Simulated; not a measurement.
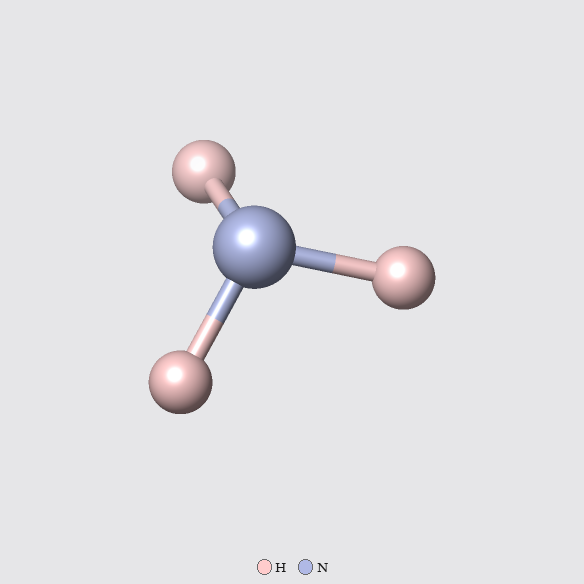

The geometry was computed by an optimisation with PBE0-D4/def2-TZVP. Level of theory: RKS PBE0-D4/def2-TZVP.

**What is the dipole moment?**

1.69 D.

**Estimate the harmonic zero-point energy.**

90.5 kJ/mol.

Run time: the PBE0-D4/def2-TZVP vibrational analysis behind this (4 atoms in its input) took 5.5 s (wall time) on 8 threads of Intel Xeon at 2.5 GHz. The host was shared with other jobs. The program was a development build.
